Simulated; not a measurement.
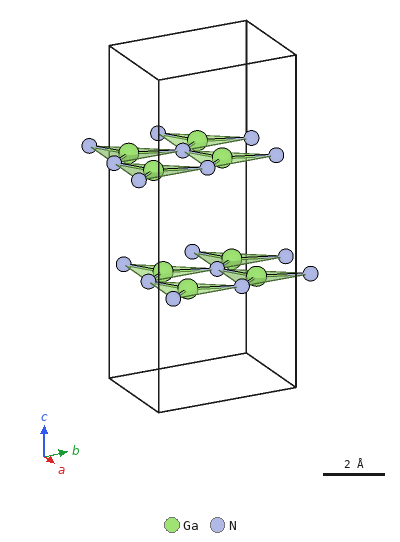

Figure 1. The input geometry (polyhedral view of the 2 × 2 repeat of the cell, with the vacuum cut short, seen slightly off an axis; polyhedra are completed across the faces of the cell).

## Single-point calculation of GaN

System: GaN (slab, 4 atoms in the cell).
Method: DFT, PBE, dispersion d3bj, plane waves, PAW, PAW set soft_1, spin-polarised.

Some settings of this run were made unusual or wrong on purpose.

### The input
```yaml
crystal:
  lattice:
    - [3.2065728708, 0.0, 0.0]
    - [-1.6032864354, 2.7769735652, 0.0]
    - [0.0, 0.0, 17.5]
  atoms:
    - { symbol: Ga, position: [0.3333333333, 0.6666666667, 0.2571428571] }
    - { symbol: "N", position: [0.6666666667, 0.3333333333, 0.2571428571] }
    - { symbol: Ga, position: [0.3333333333, 1.1666666667, 0.4971428571] }
    - { symbol: "N", position: [0.6666666667, 0.8333333333, 0.4971428571] }
basis:
  ecutwfc: 420
kpoints:
  mp_grid: { grid: [9, 9, 1] }
hamiltonian:
  xc: pbe
  pseudopotentials: { kind: paw, paw: { folder: soft_1 } }
  dispersion: d3bj
scf:
  occupations: { method: gaussian, width: 0.05 }
  max_iter: 50
output:
  forces: true
  eigenvalues: true
efield:
  axis: 3
  dipole_correction: true
  ramp_width: 0.04
magnetization:
  spin_polarized: true
  initial_magnetization: 40
```

Hardware: 1 thread of Intel Xeon (Granite Rapids), 32 GiB of memory available, shared host.

Launch command:
```bash
dft run input.yaml --threads 1 --pin off --max-ram 3072MiB --backend cpu --events-out ev --progress --plain --runs-dir out
```

### The program's output
```
Engine: dft, x86_64-unknown-linux-gnu
Pseudopotentials: kind: paw
Pseudopotential: Ga, paw, valence charge 13, recommended cutoff 420 eV (normal), [file]
Pseudopotential: N, paw, valence charge 5, recommended cutoff 420 eV (normal), [file]
Functional definition: PBE
  parameter kappa = 0.804
  parameter beta = 0.06672455060314922
  exchange = pbe_x(kappa = kappa, mu = beta*pi^2/3)
  correlation = pbe_c(beta = beta)
Crystal: 4 atoms, lattice volume = 155.830 Å³
Basis set: ecut = 420 eV, 3119 PW (Γ), exchange–correlation on 48×48×240 points (8 copies of the dense FFT grid, shifted against one another)
Bands: 46, of which v1, the nominal top of the filled ones, is band 18 counted from 1 (17 counted from 0)
Symmetry: 2 space group operations
k-points: 25 of 81 (time reversal used)
Non-local potential: Ga, projectors of the file, l = 0: 2, l = 1: 2, l = 2: 3, l = 3: 1
Non-local potential: N, projectors of the file, l = 0: 2, l = 1: 2, l = 2: 1
PAW form: soft (Blöchl's): semilocal exchange-correlation on the pseudo side does not see the compensation charge
PAW one-centre angular grid: Ga, 590 points (default); XC on 64 Gauss nodes
PAW one-centre angular grid: N, 110 points (default); XC on 64 Gauss nodes
Initial density: superposition of atomic densities (neutral atoms: chi_scale 0, normalization atom)
Starting moments: Σ|m| = 40 μB on 4 of 4 sites
Initial wavefunctions: pseudopotential atomic-orbital guess
Functional: x = pbe(κ = 0.804, μ = 0.2195149727645171), c = pbe(β = 0.06672455060314922)
SCF iter   1: F=—  HF=-8279.699699 eV  |F-HF|=—  |Δ(HF+E_count)|=         —  Δρ=5.46e-1 (↑5.29e-1 ↓5.46e-1)  dr2=1.24e1  dr2_m=4.11e2  M=1.302 μB ∫|m|=2.228 μB  β_m=0.30  ethr=3.10e-3  p=-0.000 e·Å  D=-8.61e-6 V/Å  ΔV_dip=0.00 eV  dr2_dipole=6.68e-8  V_vac-E_F(+/−)=5.80/5.80 eV  ⟨swp⟩=11.7  Hψ=13288  notcnv=0  defer=13
efield: sawtooth ramp at fractional position 0.8571 (placed from the atoms, in the widest stretch of the axis that holds none; the zero of the levels goes with the place), width 0.0400; the density the first Hamiltonian is built on has a dipole p = -0.000 e·Å; the dipole correction subtracts the counter field D = -8.61e-6 V/Å, which shifts the + side's vacuum level by +0.00 eV against the − side's; the planar-averaged density in the ramp window peaks in size at 8.7e-6 e/Å³
preconditioner: auto → LDOS  [metal: Δε(μ)=0.019 eV  Ē_g=23.167 eV  σ=0.050 eV  W_gap=0.20  n_scr=10 (ndim 8)  ℏωp=17.8 eV  f_vac=0.528  D(μ)=3.06/eV (n_scr^D=10)]
spin=Collinear: LDOS preconditioning applied to the charge; magnetization (m = ρ↑ − ρ↓) channel mixes plain (no charge-response kernel on spin).
SCF iter   2: F=—  HF=-8309.840434 eV  |F-HF|=—  |Δ(HF+E_count)|=    3.01e1  Δρ=3.92e-1 (↑3.74e-1 ↓3.92e-1)  dr2=1.21e1  dr2_m=2.08e2  M=0.198 μB ∫|m|=1.501 μB  β_m=0.30  ethr=3.10e-3  p=-0.000 e·Å  D=-5.72e-4 V/Å  ΔV_dip=0.01 eV  dr2_dipole=1.07e-6  V_vac-E_F(+/−)=6.36/6.35 eV  ⟨swp⟩=2.6  Hψ=4668  notcnv=0  defer=354  κ⁻¹=1.0e0(r=1)
SCF iter   3: F=—  HF=-8322.176433 eV  |F-HF|=—  |Δ(HF+E_count)|=    1.23e1  Δρ=2.75e-1 (↑2.66e-1 ↓2.75e-1)  dr2=4.10e0  dr2_m=1.04e2  M=0.024 μB ∫|m|=1.138 μB  β_m=0.30  ethr=3.10e-3  p=-0.001 e·Å  D=-1.25e-3 V/Å  ΔV_dip=0.02 eV  dr2_dipole=4.61e-5  V_vac-E_F(+/−)=5.92/5.90 eV  ⟨swp⟩=3.5  Hψ=4312  notcnv=0  defer=354  κ⁻¹=9.2e-2(r=2)
SCF iter   4: F=—  HF=-8328.176173 eV  |F-HF|=—  |Δ(HF+E_count)|=    6.00e0  Δρ=1.93e-1 (↑1.89e-1 ↓1.93e-1)  dr2=5.51e-1  dr2_m=5.19e1  M=0.000 μB ∫|m|=0.876 μB  β_m=0.30  ethr=3.10e-3  p=-0.003 e·Å  D=-3.38e-3 V/Å  ΔV_dip=0.06 eV  dr2_dipole=1.96e-5  V_vac-E_F(+/−)=5.17/5.11 eV  ⟨swp⟩=2.8  Hψ=4309  notcnv=0  defer=348  κ⁻¹=4.4e-3(r=3)
SCF iter   5: F=—  HF=-8331.533820 eV  |F-HF|=—  |Δ(HF+E_count)|=    3.36e0  Δρ=1.37e-1 (↑1.32e-1 ↓1.37e-1)  dr2=1.79e-1  dr2_m=2.58e1  M=0.000 μB ∫|m|=0.684 μB  β_m=0.30  ethr=1.53e-3  p=-0.003 e·Å  D=-3.42e-3 V/Å  ΔV_dip=0.06 eV  dr2_dipole=2.14e-5  V_vac-E_F(+/−)=4.75/4.69 eV  ⟨swp⟩=2.3  Hψ=3092  notcnv=0  defer=346  κ⁻¹=1.4e-3(r=4)
SCF iter   6: F=—  HF=-8333.213957 eV  |F-HF|=—  |Δ(HF+E_count)|=    1.68e0  Δρ=9.67e-2 (↑9.32e-2 ↓9.67e-2)  dr2=2.33e-2  dr2_m=1.29e1  M=0.000 μB ∫|m|=0.542 μB  β_m=0.30  ethr=4.96e-4  p=0.002 e·Å  D=2.72e-3 V/Å  ΔV_dip=-0.05 eV  dr2_dipole=4.43e-5  V_vac-E_F(+/−)=4.29/4.33 eV  ⟨swp⟩=3.1  Hψ=3558  notcnv=0  defer=346  κ⁻¹=3.5e-4(r=5)
SCF iter   7: F=—  HF=-8334.051773 eV  |F-HF|=—  |Δ(HF+E_count)|=   8.38e-1  Δρ=6.77e-2 (↑6.66e-2 ↓6.77e-2)  dr2=2.64e-3  dr2_m=6.44e0  M=0.000 μB ∫|m|=0.432 μB  β_m=0.30  ethr=6.47e-5  p=0.001 e·Å  D=1.58e-3 V/Å  ΔV_dip=-0.03 eV  dr2_dipole=7.06e-6  V_vac-E_F(+/−)=4.20/4.23 eV  ⟨swp⟩=2.8  Hψ=4064  notcnv=0  defer=343
Mixer restart at iter 7: flushing history
spin-set hold released at iteration 7 (site moments contracting): the magnetisation degrees of freedom join the quasi-Newton model from the next iteration; the mixer history was flushed
SCF iter   8: F=—  HF=-8334.466622 eV  |F-HF|=—  |Δ(HF+E_count)|=   4.15e-1  Δρ=4.81e-2 (↑4.70e-2 ↓4.81e-2)  dr2=1.55e-3  dr2_m=3.23e0  M=0.000 μB ∫|m|=0.345 μB  β_m=0.30  ethr=7.34e-6  p=0.000 e·Å  D=3.64e-4 V/Å  ΔV_dip=-0.01 eV  dr2_dipole=7.26e-8  V_vac-E_F(+/−)=4.24/4.25 eV  ⟨swp⟩=2.1  Hψ=3951  notcnv=0  defer=343  κ⁻¹=1.0e0(r=1)
density mixer auto → broyden: gapped, with few screened modes (density of states about μ 0.05 of a free-electron gas's, 10 screened modes)
SCF iter   9: F=—  HF=-8334.895566 eV  |F-HF|=—  |Δ(HF+E_count)|=   4.29e-1  Δρ=2.08e-3 (↑2.08e-3 ↓2.00e-3)  dr2=5.50e-5  dr2_m=5.93e-3  M=0.000 μB ∫|m|=0.110 μB  β_m=0.30  ethr=4.30e-6  p=-0.000 e·Å  D=-5.83e-5 V/Å  ΔV_dip=0.00 eV  dr2_dipole=4.76e-8  V_vac-E_F(+/−)=4.32/4.32 eV  ⟨swp⟩=3.7  Hψ=5164  notcnv=0  defer=341  κ⁻¹=9.2e-5(r=2)
SCF iter  10: F=—  HF=-8334.899569 eV  |F-HF|=—  |Δ(HF+E_count)|=   4.00e-3  Δρ=1.44e-3 (↑1.37e-3 ↓1.44e-3)  dr2=1.25e-5  dr2_m=2.81e-3  M=0.000 μB ∫|m|=0.074 μB  β_m=0.30  ethr=1.53e-7  p=-0.000 e·Å  D=-2.21e-4 V/Å  ΔV_dip=0.00 eV  dr2_dipole=1.56e-7  V_vac-E_F(+/−)=4.32/4.32 eV  ⟨swp⟩=2.9  Hψ=3445  notcnv=0  defer=337  κ⁻¹=7.8e-5(r=3)
SCF iter  11: F=—  HF=-8334.902933 eV  |F-HF|=—  |Δ(HF+E_count)|=   3.36e-3  Δρ=1.92e-4 (↑1.92e-4 ↓1.81e-4)  dr2=1.90e-5  dr2_m=4.20e-5  M=0.000 μB ∫|m|=0.006 μB  β_m=0.30  ethr=3.47e-8  p=0.000 e·Å  D=1.49e-4 V/Å  ΔV_dip=-0.00 eV  dr2_dipole=2.99e-8  V_vac-E_F(+/−)=4.32/4.33 eV  ⟨swp⟩=3.3  Hψ=4762  notcnv=0  defer=337  κ⁻¹=1.6e-5(r=4)
SCF iter  12: F=—  HF=-8334.902944 eV  |F-HF|=—  |Δ(HF+E_count)|=   1.07e-5  Δρ=4.65e-5 (↑4.61e-5 ↓4.65e-5)  dr2=8.81e-7  dr2_m=2.83e-6  M=0.000 μB ∫|m|=0.002 μB  β_m=0.30  ethr=3.47e-8  p=0.000 e·Å  D=8.09e-5 V/Å  ΔV_dip=-0.00 eV  dr2_dipole=8.85e-9  V_vac-E_F(+/−)=4.33/4.33 eV  ⟨swp⟩=2.0  Hψ=2949  notcnv=0  defer=337  κ⁻¹=3.1e-7(r=5)
SCF iter  13: F=—  HF=-8334.902957 eV  |F-HF|=—  |Δ(HF+E_count)|=   1.34e-5  Δρ=2.10e-5 (↑2.10e-5 ↓1.99e-5)  dr2=1.92e-7  dr2_m=5.36e-7  M=0.000 μB ∫|m|=0.001 μB  β_m=0.30  ethr=2.45e-9  p=-0.000 e·Å  D=-1.09e-6 V/Å  ΔV_dip=0.00 eV  dr2_dipole=1.43e-11  V_vac-E_F(+/−)=4.33/4.33 eV  ⟨swp⟩=2.0  Hψ=2858  notcnv=0  defer=337  κ⁻¹=7.5e-8(r=6)
SCF iter  14: F=—  HF=-8334.902960 eV  |F-HF|=—  |Δ(HF+E_count)|=   3.01e-6  Δρ=3.93e-6 (↑3.16e-6 ↓3.93e-6)  dr2=1.43e-8  dr2_m=1.51e-8  M=0.000 μB ∫|m|=0.000 μB  β_m=0.30  ethr=2.78e-10  p=-0.000 e·Å  D=-2.51e-5 V/Å  ΔV_dip=0.00 eV  dr2_dipole=4.85e-10  V_vac-E_F(+/−)=4.33/4.33 eV  ⟨swp⟩=13.4  Hψ=13795  notcnv=0  κ⁻¹=5.3e-9(r=7)
SCF iter  15: F=—  HF=-8334.902960 eV  |F-HF|=—  |Δ(HF+E_count)|=   3.59e-8  Δρ=2.15e-6 (↑1.65e-6 ↓2.15e-6)  dr2=3.54e-9  dr2_m=4.37e-9  M=0.000 μB ∫|m|=0.000 μB  β_m=0.30  ethr=3.97e-11  p=-0.000 e·Å  D=-1.25e-5 V/Å  ΔV_dip=0.00 eV  dr2_dipole=2.66e-11  V_vac-E_F(+/−)=4.33/4.33 eV  ⟨swp⟩=4.0  Hψ=7110  notcnv=0  κ⁻¹=1.3e-9(r=8)
SCF iter  16: F=—  HF=-8334.902960 eV  |F-HF|=—  |Δ(HF+E_count)|=   6.76e-9  Δρ=7.15e-7 (↑6.19e-7 ↓7.15e-7)  dr2=1.43e-10  dr2_m=5.81e-10  M=0.000 μB ∫|m|=0.000 μB  β_m=0.30  ethr=9.82e-12  p=-0.000 e·Å  D=-4.11e-6 V/Å  ΔV_dip=0.00 eV  dr2_dipole=1.53e-12  V_vac-E_F(+/−)=4.33/4.33 eV  ⟨swp⟩=4.0  Hψ=7120  notcnv=0  κ⁻¹=3.2e-11(r=8)
SCF iter  17: F=—  HF=-8334.902960 eV  |F-HF|=—  |Δ(HF+E_count)|=   1.15e-9  Δρ=2.18e-7 (↑2.18e-7 ↓1.96e-7)  dr2=2.72e-11  dr2_m=5.52e-11  M=0.000 μB ∫|m|=0.000 μB  β_m=0.30  ethr=1.00e-12  p=-0.000 e·Å  D=-5.15e-6 V/Å  ΔV_dip=0.00 eV  dr2_dipole=1.72e-13  V_vac-E_F(+/−)=4.33/4.33 eV  ⟨swp⟩=3.0  Hψ=6131  notcnv=0  κ⁻¹=2.3e-8(r=8)
SCF iter  18: F=-8334.902960 eV  HF=-8334.902960 eV  |F-HF|=7.28e-12  |Δ(HF+E_count)|=  1.27e-10  Δρ=8.70e-8 (↑8.70e-8 ↓5.63e-8)  dr2=5.68e-12  dr2_m=5.58e-12  M=0.000 μB ∫|m|=0.000 μB  ethr=1.00e-12  p=-0.000 e·Å  D=-5.52e-6 V/Å  ΔV_dip=0.00 eV  dr2_dipole=3.77e-15  V_vac-E_F(+/−)=4.33/4.33 eV  ⟨swp⟩=3.0  Hψ=5940  notcnv=0
SCF 1 converged in 18 iterations: F = -8334.902960 eV  dr2 = 5.68e-12
  greatest PAW one-centre occupation: 0.996 electrons in one spin orbital (limit 2), on the Ga atom at site 2 (counted from 0), in its partial waves of l = 2
```

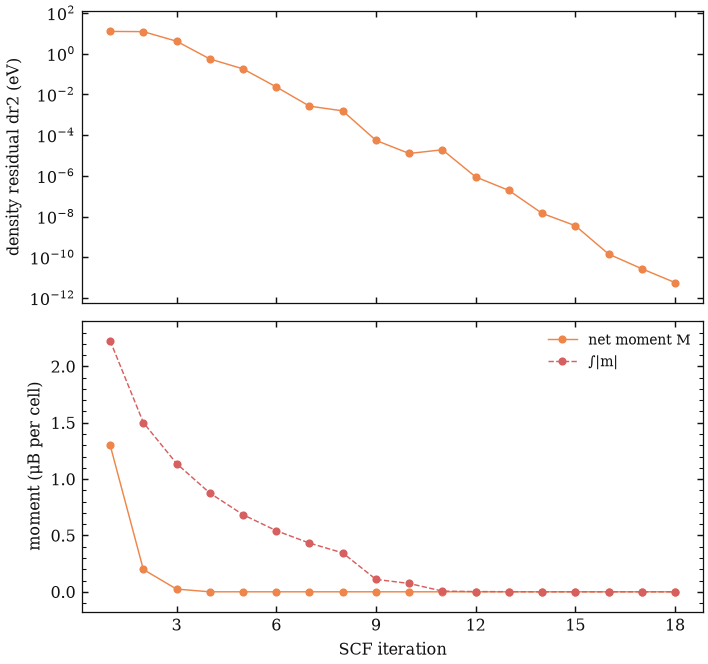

Figure 2. Convergence of the self-consistent field: density residual dr2 and magnetic moment against the SCF iteration. The residual falls almost steadily, with no more than small rises. The net moment goes from 1.3 to 0.0 μB per cell, and ∫|m| falls to zero.

```
WARN: the starting moments were not kept: the SCF closed with an absolute magnetisation of 1.8e-6 μB, where they sum to 40 μB in size (4 sites). That is at most 0.1 of that sum. Measured as dr2_m measures the in/out step, that magnetisation stands 6.3e-13 eV from none, at or under the dr2_threshold of 1.0e-7 eV: it is no larger than a step whose dr2_m would equal this threshold. The system may hold no moment; this SCF shows only that its start led to no more than that. To try another start: raise the starting moments (crystal.atoms[].spin, magnetization.per_species, magnetization.initial_magnetization, or on a non-collinear deck that types none of these the spinor_matrix: blocks that start its atoms; where the total moment is fixed, keep their sum and leave initial_magnetization as it is; typed ones take the place of any that the run laid by itself, positive ones on a crystal's lanthanoids without a Hubbard term where scf.initial_density.shell_occupations: [] is typed) or, if the notice of its spin-set hold's release reads "site moments contracting" or "site moments show no strong build", lengthen the hold (scf.mixing.spin_hold: { on: { confirm: 4 } }). Each may lead to a state that holds a moment. A second SCF, from the converged charge density, with the starting moments and any scf.initial_density.shell_occupations laid on it anew, would have followed, and was not run: the deck does not ask for one (magnetization.retry_lost_moments is false, the default). To let it run, set magnetization.retry_lost_moments: true and run the deck again, where that key's refused combinations let it; where memory then withholds it, that run's warning says so.
this state was not tested for a lower state beside it, because the mixer in use, unlike msr1, does not test its closes by its own steps (another_mixer; see scf.mixing.algorithm and scf.lower_state_search)
SCF converged after 18 iterations
Magnetization: 0.0000 μB (18.0000 up, 18.0000 down)
Absolute magnetization: 0.0000 μB (∫|ρ↑−ρ↓|, with the PAW one-centre terms)
Spin contamination: 0.0000 ħ² per cell (⟨S²⟩ above its minimum at these occupations)
Per-site moments (μB) at R_I (Å): [(5.358616576878e-8, 0.763667730353385), (1.56707664431198e-7, 0.763667730353385), (5.2769495452162516e-8, 0.763667730353385), (1.6853958490565025e-7, 0.763667730353385)]
Free energy (F): -8334.902960 eV
Harris-Foulkes:  -8334.902960 eV  (|F-HF|=7.28e-12)
Internal energy: -8334.902960 eV  (E = F + TS)
E sigma→0 (E₀):  -8334.902960 eV
Fermi energy:    -0.051044 eV
Dipole field:    D = -0.000005 V/Å  (p = -0.000005 e·Å, saw-weighted, corrected)
Work function:   Φ+ = 4.3305 eV   Φ− = 4.3304 eV
Levels:          The Fermi level and band energies are counted from a zero that moves with the ramp; work functions are not
--- Per-component energies (eV) ---
  E_band       = -384.382759
  E_kinetic    = 476.874457
  E_local      = -17046.344506  (includes V_loc(G=0)·N_el)
  E_nonlocal   = -111.925433
  E_hartree    = 8709.935550
  E_xc         = -242.563304
  E_vxc        = -258.660528  (∫ρ·V_xc dr)
  E_paw        = -4244.663794  (= ΣΔE_a)
  E_vpaw       = -864.199346  (= ΣTr[D̂ρ^β])
  E_aug_tail   = 0.001362  (compensation charges beyond the density's cutoff)
  E_efield     = 0.000000  (sawtooth field / dipole correction)
  E_vefield    = 0.000000  (∫n·V_field dr)
  E_ewald      = 4124.247925
  E_disp       = -0.465217  (pairwise vdW)
  E_smearing   = -0.000000  (= −TS)
  E_closure    = -0.000000  (closes the sum)
  Σ components = -8334.902960   (vs F -8334.902960, Δ=0.00e0)
--- Forces (eV/Å), atoms counted from 1 ---
  atom   1  Ga     0.00833177     0.00481035     0.07982241
  atom   2  N     -0.00833169    -0.00481031     0.01114723
  atom   3  Ga     0.00833174     0.00481033    -0.07981933
  atom   4  N     -0.00833172    -0.00481032    -0.01115002
  max |Σ_I F_I| component: 2.94e-7 eV/Å
--- Band table (eV; the first three rows and the last of 50) ---
  k-point 0 ↑: bands = ["-16.3059", "-16.2935", "-14.4025", "-14.4025", "-14.4025", "-14.4022", "-14.1497", "-14.1492", "-14.1489", "-14.1488", "-13.4816", "-13.4463", "-3.8820", "-3.3234", "-1.3027", "-1.3007", "-1.2977", "-1.2932", "0.8845", "1.6539", "3.7910", "4.1648", "4.9759", "5.9208", "6.5669", "8.6802", "8.9140", "9.8976", "9.9486", "9.9938", "10.0329", "12.2813", "12.2858", "15.0674", "15.2292", "16.6653", "17.1160", "18.0119", "18.3437", "18.5990", "19.1600", "19.3339", "19.4530", "19.6749", "20.2268", "20.4721"]
  k-point 1 ↑: bands = ["-16.2138", "-16.2025", "-14.4067", "-14.4066", "-14.3681", "-14.3681", "-14.1642", "-14.1639", "-14.1512", "-14.1512", "-13.4145", "-13.3801", "-3.6824", "-3.1421", "-2.3163", "-2.2787", "-1.5447", "-1.5447", "1.6129", "2.3653", "3.9826", "4.4486", "5.0631", "6.2145", "6.6047", "8.8352", "8.8422", "9.1363", "9.2834", "10.4787", "10.4793", "12.2031", "12.5046", "15.4740", "16.0125", "16.3966", "16.6048", "17.1073", "17.2276", "17.6919", "17.8120", "18.7393", "19.0956", "19.5086", "20.0568", "20.0599"]
  k-point 2 ↑: bands = ["-15.9950", "-15.9869", "-14.3994", "-14.3990", "-14.2788", "-14.2788", "-14.2010", "-14.2009", "-14.1567", "-14.1567", "-13.1954", "-13.1640", "-4.0867", "-4.0602", "-3.1000", "-2.6127", "-2.1142", "-2.1141", "2.6483", "3.3552", "4.3070", "5.0696", "5.4058", "6.5134", "6.8139", "8.0600", "8.2709", "9.1011", "9.6199", "11.7561", "11.7734", "11.9010", "12.7796", "13.3983", "14.3261", "15.3041", "15.9059", "15.9410", "16.4633", "16.6780", "17.4583", "17.7734", "18.6565", "18.6849", "18.9835", "19.1676"]
  k-point 24 ↓: bands = ["-15.6507", "-15.6469", "-14.3299", "-14.3273", "-14.2680", "-14.2652", "-14.1756", "-14.1746", "-14.0935", "-14.0935", "-12.2177", "-12.2041", "-7.0364", "-6.9612", "-3.6485", "-3.6314", "-1.4088", "-1.1695", "3.3331", "4.3289", "4.7336", "5.1141", "7.0968", "8.0052", "8.2771", "8.8776", "8.8865", "9.4300", "9.9016", "10.1145", "10.7308", "11.3525", "12.1653", "12.5566", "13.0703", "13.3549", "13.5778", "14.1674", "14.9272", "15.2899", "15.8871", "16.0965", "16.3201", "16.8148", "17.2660", "17.8986"]
```

### Outcome

| quantity | value |
| --- | --- |
| outcome | converged |
| electrons treated | 36 |
| free energy | −8334.9030 eV |
| Fermi energy | −0.051 eV |
| gap on the k-point mesh | 1.87 eV |
| net moment of the cell | 0.00 μB |
| integrated absolute moment | 0.00 μB |
| largest force (length of the vector) | 0.080 eV/Å |
| wall time | 32 s |
| peak memory | 0.57 GiB |

### Notes

A setting was made wrong on purpose: an impossible spin (`magnetization`). It did no harm here: the run converged to the energy of the sound run within 1 meV per atom. Warnings of the run: some starting moments were not kept; the state was not tested for a lower one.
